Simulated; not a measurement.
# CH2FNOSi: geometry relaxation

The run: geometry relaxation of CH2FNOSi, SMILES O=C=N[SiH2]F. Method and program: MP2/6-31G*, RHF.

The geometry comes from this level: PBE0-D4/def2-TZVP.

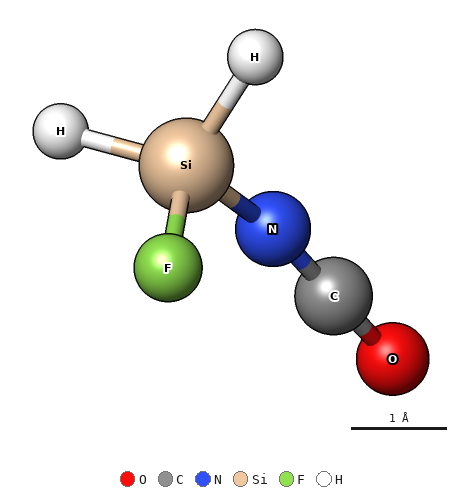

Figure 1. The input geometry (ball-and-stick view, seen at an oblique angle).

The input
```yaml
crystal:
  periodic: [false, false, false]
  atoms:
    - {symbol: O, position_ang: [-0.573800, -2.908000, -0.552000]}
    - {symbol: C, position_ang: [-0.306900, -1.816900, -0.256100]}
    - {symbol: N, position_ang: [-0.019000, -0.706200, 0.076100]}
    - {symbol: Si, position_ang: [0.212100, 0.968300, 0.188900]}
    - {symbol: F, position_ang: [-0.420200, 1.671000, -1.091000]}
    - {symbol: H, position_ang: [-0.490300, 1.470300, 1.384800]}
    - {symbol: H, position_ang: [1.659300, 1.253600, 0.203700]}
basis:
  gaussian:
    orbitals: "6-31G*"
correlation:
  method: mp2
relax:
  f_tol: 0.002
output: {orbitals: {seedname: orbitals}}
```

Hardware: 1 thread of AMD EPYC (Zen 5), 16 GiB of memory available, shared host.

Launch command:
```bash
dft run molecule.yaml --threads 1 --pin off --max-ram 3480MiB --events-out events.jsonl --progress --plain --runs-dir runs
```

Log
```
The last accepted step is kept in runs//last_step.txt (removed where the run ends without a failure and the disk answers)
Functional definition: HF
  name "HF"
  exchange = exact_x
  correlation = 0
these checks for a lower state are left out or cut short: cluster_reference
828 factors; integrals over basis functions are off by at most 6.0e-4 eV
mean field evaluation 1: about -15148.3435 eV, gradient 4.1e1 eV
mean field evaluation 2: about -15148.4285 eV, gradient 4.1e1 eV
mean field evaluation 4: about -15151.6346 eV, gradient 3.2e0 eV
mean field evaluation 8: about -15151.6695 eV, gradient 2.2e-4 eV
mean field -15151.66946161 eV, -556.8135825439 hartree, gradient 5.6e-6 eV, S^2 0.000000; 0 other end points of the search recorded, 0 dependent functions left out
9 core orbitals not correlated: weight in the atoms' cores, before any rotation towards them, 1.000 or more for the frozen orbitals, at most 0.000 for the correlated occupied ones
reference -15151.66946161 eV, -556.8135825439 hartree; 14, 14 occupied and 60, 60 virtual orbitals, 828 factors
second order -19.07574540 eV of doubles, -0.00000000 eV of singles
the calculation of the forces begins
relax step   1: F+E_penalty+E_count = -15170.74520701 eV  Δ(F+E_penalty+E_count) = +0.000e0 eV  max|allowed force component| = 2.404e0 eV/Å  Δτ_max = 0.0000 Å  (48 SCF iters, accepted)
these checks for a lower state are left out or cut short: starts, cluster_reference, orbital_swaps, neighbouring_geometries, increment
828 factors; integrals over basis functions are off by at most 6.1e-4 eV
mean field evaluation 16: about -15151.5707 eV, gradient 5.3e-1 eV
mean field -15151.57134952 eV, -556.8099769908 hartree, gradient 1.2e-6 eV, S^2 0.000000; 0 other end points of the search recorded, 0 dependent functions left out
[... from here on the field's lines of each further geometry are left out, up to the last ...]
relax step   2: F+E_penalty+E_count = -15170.79759517 eV  Δ(F+E_penalty+E_count) = -5.239e-2 eV  max|allowed force component| = 3.565e-1 eV/Å  Δτ_max = 0.0348 Å  (51 SCF iters, accepted)
relax step   3: F+E_penalty+E_count = -15170.80123977 eV  Δ(F+E_penalty+E_count) = -3.645e-3 eV  max|allowed force component| = 1.343e-1 eV/Å  Δτ_max = 0.0098 Å  (43 SCF iters, accepted)
relax step   4: F+E_penalty+E_count = -15170.80162714 eV  Δ(F+E_penalty+E_count) = -3.874e-4 eV  max|allowed force component| = 1.354e-2 eV/Å  Δτ_max = 0.0042 Å  (36 SCF iters, accepted)
relax step   5: F+E_penalty+E_count = -15170.80180761 eV  Δ(F+E_penalty+E_count) = -1.805e-4 eV  max|allowed force component| = 2.101e-2 eV/Å  Δτ_max = 0.0118 Å  (52 SCF iters, accepted)
relax step   6: F+E_penalty+E_count = -15170.80209612 eV  Δ(F+E_penalty+E_count) = -2.885e-4 eV  max|allowed force component| = 2.721e-2 eV/Å  Δτ_max = 0.0237 Å  (52 SCF iters, accepted)
relax step   7: F+E_penalty+E_count = -15170.80230202 eV  Δ(F+E_penalty+E_count) = -2.059e-4 eV  max|allowed force component| = 1.599e-2 eV/Å  Δτ_max = 0.0195 Å  (50 SCF iters, accepted)
relax step   8: F+E_penalty+E_count = -15170.80231809 eV  Δ(F+E_penalty+E_count) = -1.607e-5 eV  max|allowed force component| = 2.280e-2 eV/Å  Δτ_max = 0.0063 Å  (38 SCF iters, accepted)
relax step   9: F+E_penalty+E_count = -15170.80232332 eV  Δ(F+E_penalty+E_count) = -5.238e-6 eV  max|allowed force component| = 2.677e-3 eV/Å  Δτ_max = 0.0048 Å  (36 SCF iters, accepted)
relax step  10: F+E_penalty+E_count = -15170.80232325 eV  Δ(F+E_penalty+E_count) = +7.492e-8 eV  max|allowed force component| = 8.278e-4 eV/Å  Δτ_max = 0.0002 Å  (33 SCF iters, rejected (line search))
9 core orbitals not correlated: weight in the atoms' cores, before any rotation towards them, 1.000 or more for the frozen orbitals, at most 0.000 for the correlated occupied ones
reference -15151.55860719 eV, -556.8095087188 hartree; 14, 14 occupied and 60, 60 virtual orbitals, 828 factors
second order -19.24371618 eV of doubles, -0.00000000 eV of singles
the calculation of the forces begins
relax step  11: F+E_penalty+E_count = -15170.80232337 eV  Δ(F+E_penalty+E_count) = -4.719e-8 eV  max|allowed force component| = 3.267e-4 eV/Å  Δτ_max = 0.0001 Å  (32 SCF iters, accepted)
```

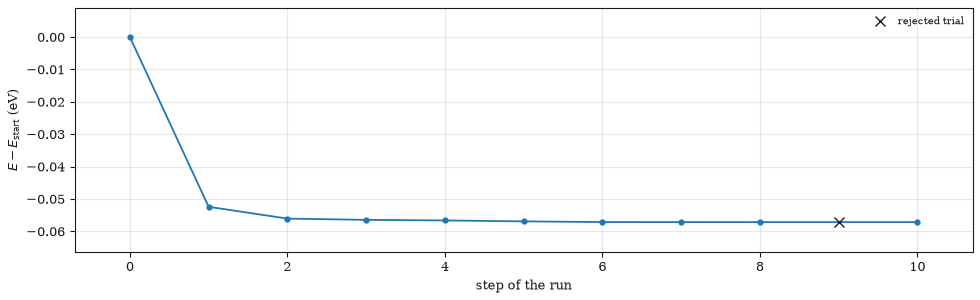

Figure 2. Progress of the relaxation, step by step (the first geometry is step 0 here and step 1 in the log).

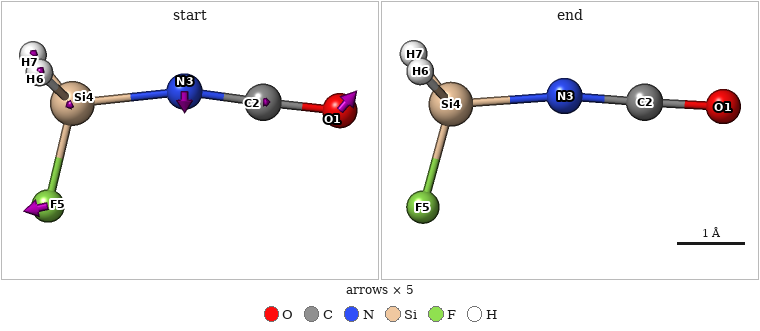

Figure 3. Before (left) and after (right) the relaxation, at one scale (ball-and-stick view, seen on its broad side). The pink arrows give the displacements, magnified 5 times. Over 10 geometry steps the energy falls by 0.057 eV. The largest force component goes from 2.4 to 0.00033 eV/Å. The line search rejected the trial step at point 9 (counted from 0) and went back. O1 moves most after the best rigid fit: 0.081 Å. Largest moves by element: O 0.081 Å, F 0.078 Å, N 0.068 Å, Si 0.024 Å, C 0.023 Å, H 0.021 Å. Among the contacts that change: O1–C2 1.162 → 1.186 Å, Si4–F5 1.591 → 1.610 Å, N3–Si4 1.694 → 1.711 Å, C2–N3 1.195 → 1.209 Å. Among the angles that change: C2–N3–Si4 166.0° → 171.4°. (Atoms are counted from 1 in the order of the input.)

```
these checks for a lower state are left out or cut short: cluster_reference
828 factors; integrals over basis functions are off by at most 6.1e-4 eV
mean field -15151.55860719 eV, -556.8095087188 hartree, gradient 1.7e-6 eV, S^2 0.000000; 1 other end points of the search recorded, 0 dependent functions left out
9 core orbitals not correlated: weight in the atoms' cores, before any rotation towards them, 1.000 or more for the frozen orbitals, at most 0.000 for the correlated occupied ones
reference -15151.55860719 eV, -556.8095087188 hartree; 14, 14 occupied and 60, 60 virtual orbitals, 828 factors
second order -19.24371618 eV of doubles, -0.00000000 eV of singles
the calculation of the forces begins
Total energy: -15170.80232337 eV, -557.5167022447 hartree
Atom 0 at    -0.557338    -2.972681    -0.505888 Å, force    -0.000036    -0.000091    -0.000019 eV/Å
Atom 1 at    -0.310684    -1.839423    -0.258958 Å, force    -0.000140    -0.000279    -0.000052 eV/Å
Atom 2 at    -0.047471    -0.691975     0.016058 Å, force     0.000168     0.000327     0.000036 eV/Å
Atom 3 at     0.211250     0.991559     0.182366 Å, force     0.000080     0.000014     0.000098 eV/Å
Atom 4 at    -0.413792     1.748812    -1.093035 Å, force    -0.000011    -0.000013    -0.000004 eV/Å
Atom 5 at    -0.483602     1.454561     1.396228 Å, force    -0.000066    -0.000009    -0.000020 eV/Å
Atom 6 at     1.662837     1.241246     0.217629 Å, force     0.000005     0.000052    -0.000039 eV/Å
Dipole moment:     0.169720     0.256178     0.262880 e Å
Checks for a lower state left out: cluster_reference
```

Trajectory as extended XYZ (Å, eV, eV/Å), 11 frames, from step=1 to step=11
```
7
Properties=species:S:1:pos:R:3:forces:R:3 step=1 energy=-15170.74521
O    -0.5738   -2.9080   -0.5520   -0.5850  -2.4041  -0.6461
C    -0.3069   -1.8169   -0.2561    0.1782   0.7619   0.1911
N    -0.0190   -0.7062    0.0761    0.3372   1.1119   0.4250
Si    0.2121    0.9683    0.1889    0.3518   0.2593   0.5892
F    -0.4202    1.6710   -1.0910   -0.3105   0.3365  -0.6267
H    -0.4903    1.4703    1.3848    0.0409  -0.0352   0.0195
H     1.6593    1.2536    0.2037   -0.0126  -0.0302   0.0479
7
Properties=species:S:1:pos:R:3:forces:R:3 step=2 energy=-15170.79760
O    -0.5786   -2.9424   -0.5546   -0.0335  -0.1750  -0.0299
C    -0.3087   -1.8291   -0.2572    0.0389   0.1884   0.0377
N    -0.0190   -0.7019    0.0753   -0.0496  -0.3168  -0.0332
Si    0.2121    0.9811    0.1866    0.2137   0.1735   0.3565
F    -0.4233    1.6887   -1.0998   -0.1563   0.1702  -0.3158
H    -0.4810    1.4757    1.3902   -0.0037  -0.0204  -0.0091
H     1.6597    1.2599    0.2140   -0.0093  -0.0198  -0.0063
7
Properties=species:S:1:pos:R:3:forces:R:3 step=3 energy=-15170.80124
O    -0.5784   -2.9480   -0.5531    0.0120   0.0182   0.0192
C    -0.3089   -1.8319   -0.2570    0.0011   0.0312  -0.0035
N    -0.0195   -0.7042    0.0747   -0.0299  -0.1343  -0.0311
Si    0.2135    0.9860    0.1881    0.0703   0.0451   0.1201
F    -0.4245    1.6977   -1.1036   -0.0456   0.0502  -0.0923
H    -0.4828    1.4743    1.3919    0.0013  -0.0058  -0.0091
H     1.6618    1.2583    0.2135   -0.0092  -0.0047  -0.0033
7
Properties=species:S:1:pos:R:3:forces:R:3 step=4 energy=-15170.80163
O    -0.5778   -2.9498   -0.5515    0.0060   0.0034   0.0107
C    -0.3091   -1.8331   -0.2573   -0.0034   0.0000  -0.0061
N    -0.0202   -0.7055    0.0734   -0.0067   0.0021  -0.0135
Si    0.2141    0.9875    0.1889    0.0061  -0.0030   0.0121
F    -0.4247    1.7017   -1.1047   -0.0007  -0.0003  -0.0013
H    -0.4832    1.4737    1.3922    0.0000  -0.0012  -0.0014
H     1.6622    1.2577    0.2134   -0.0013  -0.0010  -0.0006
7
Properties=species:S:1:pos:R:3:forces:R:3 step=5 energy=-15170.80181
O    -0.5746   -2.9531   -0.5445    0.0025  -0.0098   0.0067
C    -0.3095   -1.8337   -0.2579    0.0013   0.0206  -0.0012
N    -0.0251   -0.7023    0.0632   -0.0018  -0.0123  -0.0016
Si    0.2144    0.9888    0.1891   -0.0093  -0.0210  -0.0132
F    -0.4234    1.7062   -1.1031    0.0017   0.0156   0.0004
H    -0.4833    1.4710    1.3933    0.0004   0.0036   0.0058
H     1.6628    1.2553    0.2142    0.0051   0.0033   0.0032
7
Properties=species:S:1:pos:R:3:forces:R:3 step=6 energy=-15170.80210
O    -0.5674   -2.9624   -0.5286    0.0037   0.0046   0.0061
C    -0.3104   -1.8367   -0.2590    0.0029   0.0199   0.0019
N    -0.0354   -0.6979    0.0422    0.0007  -0.0164   0.0037
Si    0.2134    0.9901    0.1868   -0.0168  -0.0178  -0.0272
F    -0.4199    1.7224   -1.0995    0.0067   0.0117   0.0100
H    -0.4816    1.4657    1.3951   -0.0083  -0.0002   0.0082
H     1.6625    1.2510    0.2173    0.0111  -0.0020  -0.0026
7
Properties=species:S:1:pos:R:3:forces:R:3 step=7 energy=-15170.80230
O    -0.5606   -2.9694   -0.5137   -0.0006  -0.0021  -0.0006
C    -0.3106   -1.8387   -0.2590    0.0048   0.0160   0.0062
N    -0.0432   -0.6943    0.0259   -0.0036  -0.0102  -0.0052
Si    0.2118    0.9910    0.1837   -0.0003  -0.0013  -0.0004
F    -0.4156    1.7409   -1.0950    0.0000   0.0004   0.0000
H    -0.4836    1.4584    1.3957    0.0016  -0.0016  -0.0009
H     1.6629    1.2441    0.2168   -0.0019  -0.0011   0.0010
7
Properties=species:S:1:pos:R:3:forces:R:3 step=8 energy=-15170.80232
O    -0.5588   -2.9711   -0.5094    0.0024   0.0086   0.0029
C    -0.3105   -1.8389   -0.2588   -0.0058  -0.0228  -0.0062
N    -0.0456   -0.6929    0.0203    0.0030   0.0130   0.0028
Si    0.2115    0.9913    0.1829    0.0007   0.0017   0.0010
F    -0.4146    1.7453   -1.0939    0.0000   0.0003   0.0000
H    -0.4835    1.4561    1.3960    0.0004  -0.0005  -0.0006
H     1.6629    1.2425    0.2173   -0.0008  -0.0003   0.0001
7
Properties=species:S:1:pos:R:3:forces:R:3 step=9 energy=-15170.80232
O    -0.5573   -2.9727   -0.5059    0.0001   0.0003   0.0001
C    -0.3107   -1.8394   -0.2590    0.0003   0.0022   0.0004
N    -0.0475   -0.6919    0.0160   -0.0004  -0.0027  -0.0005
Si    0.2112    0.9916    0.1824    0.0002  -0.0002   0.0005
F    -0.4138    1.7488   -1.0931    0.0001   0.0002   0.0001
H    -0.4836    1.4546    1.3963   -0.0002   0.0001  -0.0002
H     1.6628    1.2412    0.2177   -0.0001   0.0001  -0.0003
7
Properties=species:S:1:pos:R:3:forces:R:3 step=10 energy=-15170.80232 accepted=F
O    -0.5574   -2.9727   -0.5059    0.0001   0.0004   0.0000
C    -0.3107   -1.8395   -0.2590   -0.0002  -0.0008   0.0000
N    -0.0475   -0.6920    0.0160    0.0003   0.0005   0.0002
Si    0.2113    0.9915    0.1824   -0.0003   0.0008  -0.0007
F    -0.4137    1.7488   -1.0930   -0.0003  -0.0001  -0.0004
H    -0.4837    1.4546    1.3962    0.0003  -0.0004   0.0004
H     1.6628    1.2413    0.2176    0.0001  -0.0004   0.0005
7
Properties=species:S:1:pos:R:3:forces:R:3 step=11 energy=-15170.80232
O    -0.5573   -2.9727   -0.5059    0.0000  -0.0001   0.0000
C    -0.3107   -1.8394   -0.2590   -0.0001  -0.0003  -0.0001
N    -0.0475   -0.6920    0.0161    0.0002   0.0003   0.0000
Si    0.2112    0.9916    0.1824    0.0001   0.0000   0.0001
F    -0.4138    1.7488   -1.0930    0.0000   0.0000   0.0000
H    -0.4836    1.4546    1.3962   -0.0001   0.0000   0.0000
H     1.6628    1.2412    0.2176    0.0000   0.0001   0.0000
```

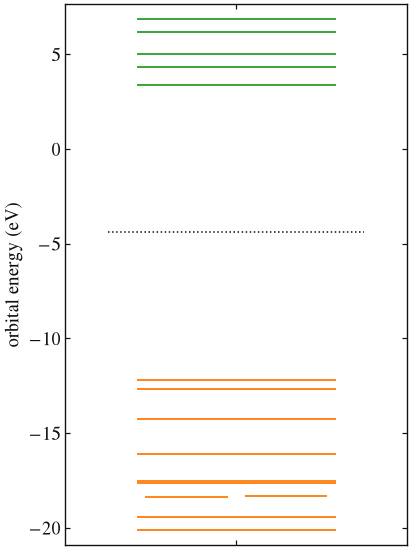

Figure 4. Orbital energies near the frontier (SCF reference); the dotted line parts filled from empty levels, and levels within 0.02 eV of each other stand side by side. Highest filled −12.21 eV, lowest empty 3.40 eV, 15.61 eV apart.

Summary

```csv
quantity,value
outcome,converged
total energy,−557.516702 hartree
SCF energy,−556.809509 hartree
MP2 energy,−557.516702 hartree
correlation energy,−0.707194 hartree
basis functions,83
largest force,0.000 eV/Å
SCF solution under orbital rotations,stable
HOMO of the SCF reference,−12.21 eV
LUMO of the SCF reference,3.40 eV
wall time,16 s
peak memory,0.18 GiB
```
